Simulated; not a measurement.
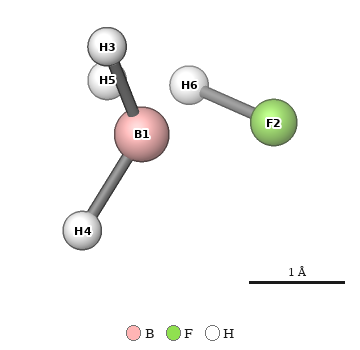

Fig. 1: The input geometry (ball-and-stick view, seen at a tilt; atoms are numbered from 1 in the order of the input).

**BH4F: geometry relaxation**

System: BH4F.
Method: RKS PBE0-D4/def2-SVP.

The input holds or restrains some coordinates. It belongs to a series of runs on one base structure; here: pulled along the bonds that form and break, towards end A. Figures and captions count atoms from 1; the log counts them from 0 in places.

The input:
```yaml
crystal:
  periodic: [false, false, false]
  atoms:
    - { symbol: B, position_ang: [0.0, 0.0, 0.0] }
    - { symbol: F, position_ang: [0.0, 0.0, 1.67] }
    - { symbol: H, position_ang: [1.0305, 0.0, -0.595] }
    - { symbol: H, position_ang: [-1.0305, 0.0, -0.595] }
    - { symbol: H, position_ang: [0.0623, -1.4126, 0.4698] }
    - { symbol: H, position_ang: [0.0491, -1.1133, 1.3144] }
basis:
  gaussian: { orbitals: def2-SVP }
hamiltonian:
  xc: pbe0
  dispersion: d4
relax:
  f_tol: 0.15
  max_steps: 25
  restrain:
    - { distance: [0, 4], at: 2.39, k: 30.0 }
    - { distance: [5, 1], at: 2.12, k: 30.0 }
    - { distance: [0, 1], at: 1.32, k: 30.0 }
    - { distance: [5, 4], at: 0.66, k: 30.0 }
```

Hardware: 1 thread of AMD EPYC (Zen 3), 32 GiB of memory available, shared host.

Run as:
```bash
dft run input.yaml --threads 1 --pin off --max-ram 2048MiB --backend cpu --events-out ev --progress --plain --runs-dir out
```

Output:
```
The last accepted step is kept in [file] (removed where the run ends without a failure and the disk answers)
Engine: dft, x86_64-unknown-linux-gnu
Functional definition: PBE0
  parameter a = 0.25
  parameter kappa = 0.804
  parameter beta = 0.06672455060314922
  exchange = (1 - a)*pbe_x(kappa = kappa, mu = beta*pi^2/3) + a*exact_x
  correlation = pbe_c(beta = beta)
527 factors; integrals over basis functions are off by at most 3.8e-4 eV
mean field evaluation 1: about -3448.5235 eV, gradient 2.0e1 eV
mean field evaluation 2: about -3448.2956 eV, gradient 2.6e1 eV
mean field evaluation 4: about -3449.2886 eV, gradient 7.4e-1 eV
mean field evaluation 8: about -3449.2949 eV, gradient 1.5e-3 eV
mean field -3449.29487413 eV, -126.7592486083 hartree, gradient 4.6e-5 eV, S^2 0.000000; 0 other end points of the search recorded, 0 dependent functions left out
the calculation of the forces begins
reference -3449.29489392 eV, -126.7592493355 hartree; 9, 9 occupied and 39, 39 virtual orbitals, 527 factors
relax step   1: F+E_penalty+E_count = -3449.32915433 eV  Δ(F+E_penalty+E_count) = +0.000e0 eV  max|allowed force component| = 3.624e0 eV/Å  E_restraint = 28.36951395 eV  max|allowed force component, restraints' pulls added| = 3.026e1 eV/Å  Δτ_max = 0.0000 Å  (20 SCF iters, accepted)
  distance B 0 - H 4 = 1.4900 Å
  distance H 5 - F 1 = 1.1697 Å
  distance B 0 - F 1 = 1.6700 Å
  distance H 5 - H 4 = 0.8962 Å
these checks for a lower state are left out or cut short: starts, cluster_reference, orbital_swaps, neighbouring_geometries, increment
527 factors; integrals over basis functions are off by at most 5.7e-4 eV
mean field evaluation 16: about -3449.9224 eV, gradient 5.5e-2 eV
mean field -3449.92247304 eV, -126.7823124426 hartree, gradient 1.8e-5 eV, S^2 0.000000; 0 other end points of the search recorded, 0 dependent functions left out
the calculation of the forces begins
reference -3449.92249283 eV, -126.7823131700 hartree; 9, 9 occupied and 39, 39 virtual orbitals, 527 factors
relax step   2: F+E_penalty+E_count = -3449.95678728 eV  Δ(F+E_penalty+E_count) = -6.276e-1 eV  max|allowed force component| = 3.286e0 eV/Å  E_restraint = 13.30947834 eV  max|allowed force component, restraints' pulls added| = 2.201e1 eV/Å  Δτ_max = 0.1948 Å  (29 SCF iters, accepted)
  distance B 0 - H 4 = 1.7952 Å
  distance H 5 - F 1 = 1.4554 Å
  distance B 0 - F 1 = 1.5932 Å
  distance H 5 - H 4 = 0.7910 Å
these checks for a lower state are left out or cut short: starts, cluster_reference, orbital_swaps, neighbouring_geometries, increment
527 factors; integrals over basis functions are off by at most 6.0e-4 eV
mean field -3450.76681789 eV, -126.8133415436 hartree, gradient 5.8e-5 eV, S^2 0.000000; 0 other end points of the search recorded, 0 dependent functions left out
the calculation of the forces begins
reference -3450.76683777 eV, -126.8133422743 hartree; 9, 9 occupied and 39, 39 virtual orbitals, 527 factors
relax step   3: F+E_penalty+E_count = -3450.80131452 eV  Δ(F+E_penalty+E_count) = -8.445e-1 eV  max|allowed force component| = 3.521e0 eV/Å  E_restraint = 3.48553966 eV  max|allowed force component, restraints' pulls added| = 1.101e1 eV/Å  Δτ_max = 0.1950 Å  (26 SCF iters, accepted)
  distance B 0 - H 4 = 2.0627 Å
  distance H 5 - F 1 = 1.7939 Å
  distance B 0 - F 1 = 1.4525 Å
  distance H 5 - H 4 = 0.6966 Å
these checks for a lower state are left out or cut short: starts, cluster_reference, orbital_swaps, neighbouring_geometries, increment
527 factors; integrals over basis functions are off by at most 5.0e-4 eV
mean field evaluation 32: about -3451.4000 eV, gradient 1.5e-5 eV
mean field -3451.40001662 eV, -126.8366111679 hartree, gradient 1.4e-5 eV, S^2 0.000000; 0 other end points of the search recorded, 0 dependent functions left out
the calculation of the forces begins
reference -3451.40003697 eV, -126.8366119155 hartree; 9, 9 occupied and 39, 39 virtual orbitals, 527 factors
relax step   4: F+E_penalty+E_count = -3451.43407230 eV  Δ(F+E_penalty+E_count) = -6.328e-1 eV  max|allowed force component| = 2.104e0 eV/Å  E_restraint = 0.22952321 eV  max|allowed force component, restraints' pulls added| = 3.794e0 eV/Å  Δτ_max = 0.1946 Å  (24 SCF iters, accepted)
  distance B 0 - H 4 = 2.2881 Å
  distance H 5 - F 1 = 2.0645 Å
  distance B 0 - F 1 = 1.3168 Å
  distance H 5 - H 4 = 0.7028 Å
these checks for a lower state are left out or cut short: starts, cluster_reference, orbital_swaps, neighbouring_geometries, increment
527 factors; integrals over basis functions are off by at most 4.8e-4 eV
mean field -3451.66421256 eV, -126.8463201895 hartree, gradient 3.1e-5 eV, S^2 0.000000; 0 other end points of the search recorded, 0 dependent functions left out
the calculation of the forces begins
reference -3451.66423274 eV, -126.8463209311 hartree; 9, 9 occupied and 39, 39 virtual orbitals, 527 factors
relax step   5: F+E_penalty+E_count = -3451.69782834 eV  Δ(F+E_penalty+E_count) = -2.638e-1 eV  max|allowed force component| = 9.876e-1 eV/Å  E_restraint = 0.11589612 eV  max|allowed force component, restraints' pulls added| = 2.420e0 eV/Å  Δτ_max = 0.2000 Å  (25 SCF iters, accepted)
  distance B 0 - H 4 = 2.3368 Å
  distance H 5 - F 1 = 2.1100 Å
  distance B 0 - F 1 = 1.3221 Å
  distance H 5 - H 4 = 0.7293 Å
these checks for a lower state are left out or cut short: starts, cluster_reference, orbital_swaps, neighbouring_geometries, increment
527 factors; integrals over basis functions are off by at most 4.9e-4 eV
mean field -3451.72193208 eV, -126.8484413427 hartree, gradient 6.5e-5 eV, S^2 0.000000; 0 other end points of the search recorded, 0 dependent functions left out
the calculation of the forces begins
reference -3451.72195227 eV, -126.8484420847 hartree; 9, 9 occupied and 39, 39 virtual orbitals, 527 factors
relax step   6: F+E_penalty+E_count = -3451.75550339 eV  Δ(F+E_penalty+E_count) = -5.768e-2 eV  max|allowed force component| = 1.275e0 eV/Å  E_restraint = 0.05551417 eV  max|allowed force component, restraints' pulls added| = 1.826e-1 eV/Å  Δτ_max = 0.0777 Å  (21 SCF iters, accepted)
  distance B 0 - H 4 = 2.3893 Å
  distance H 5 - F 1 = 2.1363 Å
  distance B 0 - F 1 = 1.3223 Å
  distance H 5 - H 4 = 0.7186 Å
these checks for a lower state are left out or cut short: starts, cluster_reference, orbital_swaps, neighbouring_geometries, increment
527 factors; integrals over basis functions are off by at most 4.9e-4 eV
mean field -3451.72355131 eV, -126.8485008483 hartree, gradient 3.5e-5 eV, S^2 0.000000; 0 other end points of the search recorded, 0 dependent functions left out
the calculation of the forces begins
reference -3451.72357153 eV, -126.8485015916 hartree; 9, 9 occupied and 39, 39 virtual orbitals, 527 factors
relax step   7: F+E_penalty+E_count = -3451.75713402 eV  Δ(F+E_penalty+E_count) = -1.631e-3 eV  max|allowed force component| = 1.258e0 eV/Å  E_restraint = 0.05458207 eV  max|allowed force component, restraints' pulls added| = 4.322e-2 eV/Å  Δτ_max = 0.0155 Å  (22 SCF iters, accepted)
```

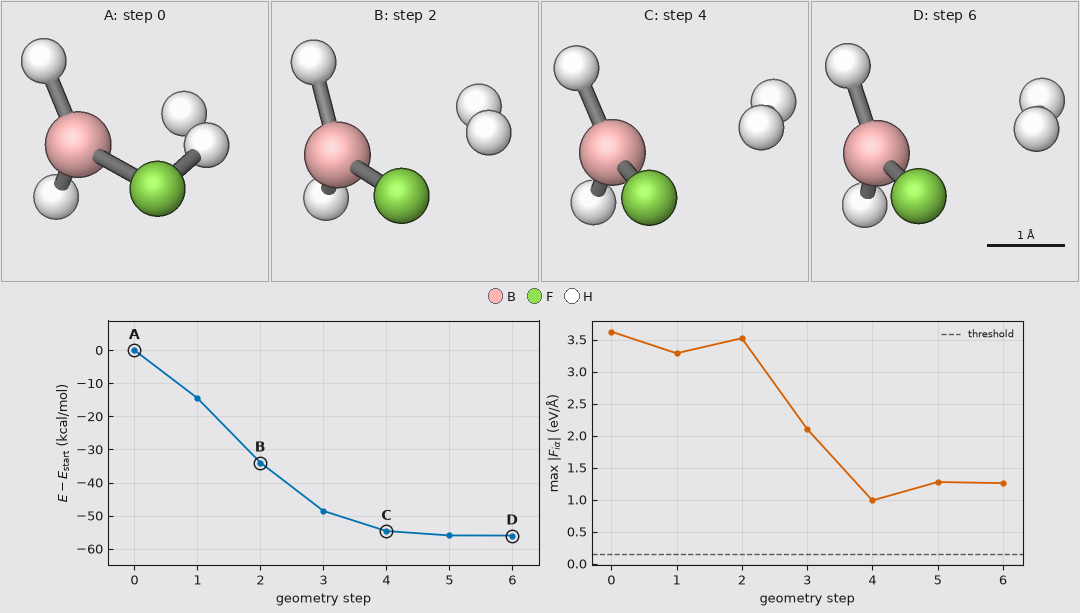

Fig. 2: Frames of the restrained relaxation (ball-and-stick view, seen at a tilt) above the curves, on which the letters mark them (the first geometry is step 0 here and step 1 in the log).

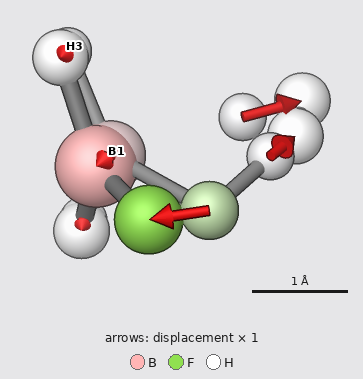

Fig. 3: Start (faint) and end (solid) with the displacements as red arrows, at true length (ball-and-stick view, seen at a tilt). The two geometries are laid on each other by the best rigid fit. Over 6 geometry steps the energy falls by 56.0 kcal/mol. The largest force component goes from 3.6 to 1.3 eV/Å. The largest move after the best rigid fit is that of H5, 0.68 Å. Largest moves by element: H 0.68 Å, F 0.65 Å, B 0.26 Å. Among the contacts that change: F2–H6 1.170 → 2.133 Å, B1–F2 1.670 → 1.322 Å, H5–H6 0.896 → 0.719 Å, B1–H3 1.190 → 1.208 Å. Among the angles that change: H3–B1–H4 120.0° → 123.8°. (Atoms are counted from 1 in the order of the input.)

```
  distance B 0 - H 4 = 2.3914 Å
  distance H 5 - F 1 = 2.1332 Å
  distance B 0 - F 1 = 1.3225 Å
  distance H 5 - H 4 = 0.7188 Å
527 factors; integrals over basis functions are off by at most 4.9e-4 eV
mean field -3451.72355131 eV, -126.8485008483 hartree, gradient 3.5e-5 eV, S^2 0.000000; 1 other end points of the search recorded, 0 dependent functions left out
the calculation of the forces begins
reference -3451.72357153 eV, -126.8485015916 hartree; 9, 9 occupied and 39, 39 virtual orbitals, 527 factors
Total energy: -3451.75715425 eV, -126.8497357335 hartree
Atom 0 at    -0.002869     0.251767     0.069369 Å, force     0.006616     0.013419    -0.058486 eV/Å
Atom 1 at    -0.007663     0.558611     1.355729 Å, force    -0.013436     0.368728     0.069129 eV/Å
Atom 2 at     1.063391     0.182578    -0.494097 Å, force     0.022448     0.015015    -0.002643 eV/Å
Atom 3 at    -1.066188     0.112907    -0.486195 Å, force    -0.028988     0.015495    -0.003223 eV/Å
Atom 4 at     0.070139    -2.066409     0.652133 Å, force     0.039082    -1.258171    -1.240968 eV/Å
Atom 5 at     0.054591    -1.565353     1.167261 Å, force    -0.025722     0.845514     1.236192 eV/Å
Dipole moment:     0.002285    -0.092911    -0.096890 e Å
```

Trajectory as extended XYZ (Å, eV, eV/Å), 7 frames, from step=1 to step=7:
```
6
Properties=species:S:1:pos:R:3:forces:R:3 step=1 energy=-3449.32915
B     0.0000    0.0000    0.0000    0.1557  -3.6236   1.8968
F     0.0000    0.0000    1.6700   -0.0870   3.1249   0.2165
H     1.0305    0.0000   -0.5950    0.5595   0.8814   0.3948
H    -1.0305    0.0000   -0.5950   -0.5595   0.7302   0.4359
H     0.0623   -1.4126    0.4698   -0.0241  -1.3254  -2.1347
H     0.0491   -1.1133    1.3144   -0.0445   0.2127  -0.8093
6
Properties=species:S:1:pos:R:3:forces:R:3 step=2 energy=-3449.95679
B    -0.0040    0.1267    0.0359    0.1634  -2.2826   3.2857
F    -0.0064    0.1595    1.6287   -0.0966   2.9852  -2.8425
H     1.0317    0.0140   -0.5849    0.1333   0.7349   0.5908
H    -1.0337    0.0121   -0.5854   -0.2357   0.6437   0.5611
H     0.0694   -1.5971    0.5319    0.0209  -1.1367  -0.6802
H     0.0543   -1.2411    1.2381    0.0146  -0.9444  -0.9149
6
Properties=species:S:1:pos:R:3:forces:R:3 step=3 energy=-3450.80132
B    -0.0079    0.2598    0.0977    0.1400  -2.1273   1.9672
F    -0.0135    0.3370    1.5482   -0.0340   1.6418  -3.5208
H     1.0270    0.0223   -0.5718   -0.3541   0.9840   1.0061
H    -1.0313    0.0197   -0.5735    0.2159   0.9104   0.9411
H     0.0756   -1.7454    0.5742    0.0718  -1.9393  -2.5813
H     0.0615   -1.4191    1.1894   -0.0396   0.5304   2.1877
6
Properties=species:S:1:pos:R:3:forces:R:3 step=4 energy=-3451.43407
B    -0.0097    0.3335    0.1107    0.0701  -2.0175  -0.8808
F    -0.0176    0.4825    1.4190   -0.0098   1.1116  -0.0560
H     1.0002    0.0674   -0.5290    0.2273   0.8300   0.5177
H    -1.0105    0.0623   -0.5341   -0.3005   0.7774   0.4724
H     0.0817   -1.9021    0.5893    0.0544  -1.4138  -2.1043
H     0.0673   -1.5695    1.2082   -0.0415   0.7123   2.0512
6
Properties=species:S:1:pos:R:3:forces:R:3 step=5 energy=-3451.69783
B     0.0022    0.1861    0.1116   -0.0483   0.8528  -0.5389
F    -0.0161    0.5769    1.3745    0.0458   0.0947   0.1758
H     1.0307    0.1937   -0.5112    0.3624  -0.2708   0.2193
H    -1.0271    0.1171   -0.5004   -0.3808  -0.3061   0.1377
H     0.0471   -2.0835    0.6662   -0.0418  -0.9876  -0.8848
H     0.0747   -1.5162    1.1235    0.0626   0.6170   0.8910
6
Properties=species:S:1:pos:R:3:forces:R:3 step=6 energy=-3451.75550
B    -0.0026    0.2492    0.0666    0.0045   0.0475   0.1217
F    -0.0102    0.5660    1.3503   -0.0083   0.3741   0.1262
H     1.0630    0.1802   -0.4833    0.1443  -0.0014  -0.1207
H    -1.0634    0.1061   -0.4770   -0.1559  -0.0103  -0.1299
H     0.0583   -2.0672    0.6492   -0.0130  -1.2752  -1.2357
H     0.0663   -1.5603    1.1584    0.0283   0.8653   1.2384
6
Properties=species:S:1:pos:R:3:forces:R:3 step=7 energy=-3451.75713
B    -0.0029    0.2518    0.0694    0.0066   0.0134  -0.0585
F    -0.0077    0.5586    1.3557   -0.0134   0.3687   0.0691
H     1.0634    0.1826   -0.4941    0.0224   0.0150  -0.0026
H    -1.0662    0.1129   -0.4862   -0.0290   0.0155  -0.0032
H     0.0701   -2.0664    0.6521    0.0391  -1.2582  -1.2410
H     0.0546   -1.5654    1.1673   -0.0257   0.8455   1.2362
```

Results in brief:

| quantity | value |
| --- | --- |
| outcome | converged under the restraints of the input |
| total energy | −3451.7572 eV |
| mean-field energy | −3451.7236 eV |
| largest force (length of the vector) at the end, held atoms and coordinates included | 1.768 eV/Å |
| wall time | 5.8 s |
| peak memory | 0.12 GiB |
